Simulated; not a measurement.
**C$_{3}$FZn (charge −1): density, localisation and related maps**

```
atom    x (Å)    y (Å)    z (Å)
   C  -0.1257  -0.3916  -0.7372
   C   1.1037  -1.0367  -0.6583
   C   0.8770   0.0790  -1.5779
   F  -3.6039  -0.1179   0.4521
  Zn  -1.9047  -0.2521  -0.1295
```

Geometry: PBE0-D3(BJ)/def2-SVPD.

Theory: isolated molecule in a Gaussian basis; Kohn-Sham density functional theory, functional PBE0.

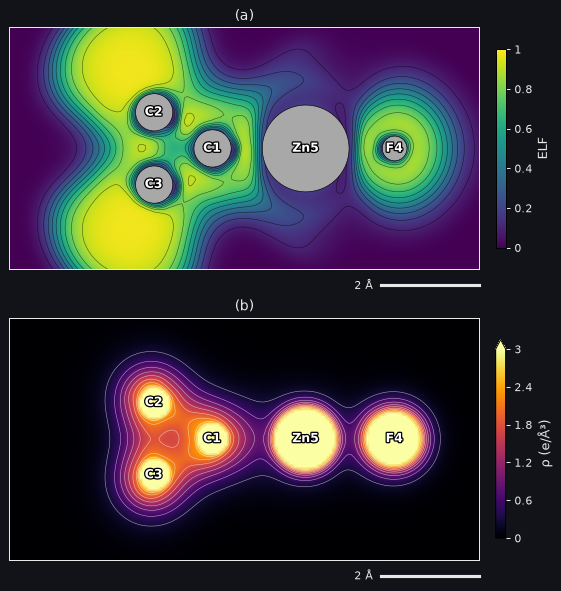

Figure 1. (a) ELF; (b) electron density on the molecular plane. Grey discs cover the atomic cores in the ELF map.

Q: What do the fields say about this system?

A:
- The plane passes through C, F and Zn nuclei.
- C–C (1.39 Å): ρ is about 2 e/Å³ halfway; the ELF peaks at about 0.85 between the atoms: a covalent bond.
- Zn–F (1.80 Å): ρ at the midpoint is about 0.77 e/Å³; the ELF peaks at about 0.85 in the valence shell of F, 0.6 Å from its nucleus, and is about 0.15 at the midpoint.
- C–Zn (1.89 Å): ρ at the midpoint is about 0.84 e/Å³; the ELF peaks at about 0.90 in the valence shell of C, 0.7 Å from its nucleus, and is about 0.40 at the midpoint.
- C–C (1.46 Å): ρ is about 1.8 e/Å³ halfway; the ELF peaks at about 0.85 between the atoms, as expected for a covalent bond.
- The ELF also peaks beside C3, F4 and C2, away from the bonds: lone-pair regions.

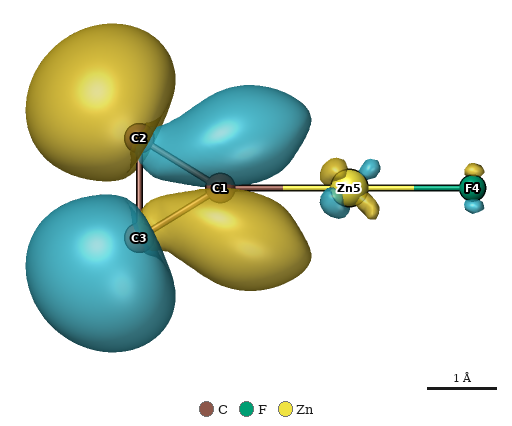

Figure 2. The HOMO at ±0.08 Å⁻³ᐟ² (yellow and cyan are the two phases), seen across its widest extent.

Q: Describe this orbital and give its energy.

A: It lies mainly on C2 (about 35 %), C3 (about 35 %) and C1 (about 20 %); it is symmetric in the molecular plane (an in-plane orbital: σ, lone-pair or in-plane π type). Its energy is −0.57 eV.

Timing: the run behind this (5 atoms in its input) took 5.7 s of wall time on 2 threads of Arm Neoverse V2. The command was `dft run input.yaml --threads 2 --pin off --max-ram 4350MiB --events-out events.jsonl --progress --plain --runs-dir runs`. The host was shared with other jobs. The program was a development build.
